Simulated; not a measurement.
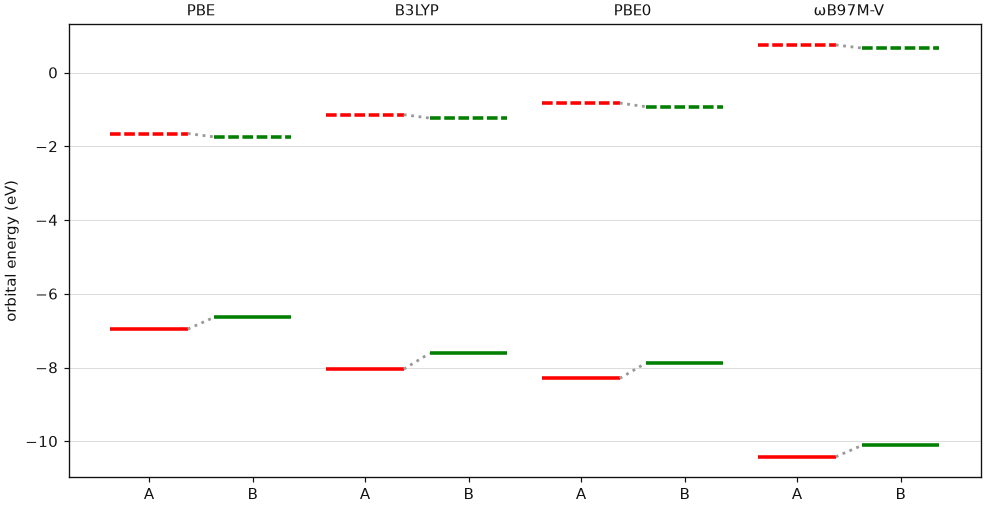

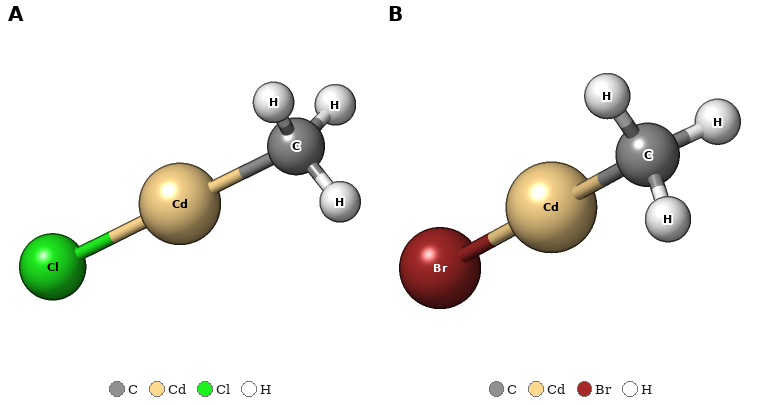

One change: A, CH₃CdCl (SMILES [CH3][Cd][Cl]), becomes B, CH₃BrCd (SMILES [CH3][Cd][Br]). Cl on Cd is replaced by Br. HOMO (solid) and LUMO (dashed) computed in def2-TZVPP at PBE0-D4/def2-TZVP geometries, both minima by their frequencies, gas phase. Empty levels above zero depend strongly on the basis.

> What does the change do to HOMO and LUMO?

PBE: the HOMO rises by 0.32 eV, the LUMO falls by 0.09 eV, and the separation goes from 5.31 to 4.90 eV. B3LYP: the HOMO rises by 0.43 eV, the LUMO falls by 0.09 eV, and the separation goes from 6.90 to 6.38 eV. PBE0: the HOMO rises by 0.41 eV, the LUMO falls by 0.10 eV, and the separation goes from 7.47 to 6.96 eV. ωB97M-V: the HOMO rises by 0.31 eV, the LUMO falls by 0.08 eV, and the separation goes from 11.17 to 10.78 eV.

> Do the functionals agree on the effect?

They agree on the direction for both levels; the HOMO shift lies between 0.31 and 0.43 eV and the LUMO shift between −0.10 and −0.08 eV, while the separations themselves differ by up to 5.9 eV between functionals.

Note: core potentials past krypton.
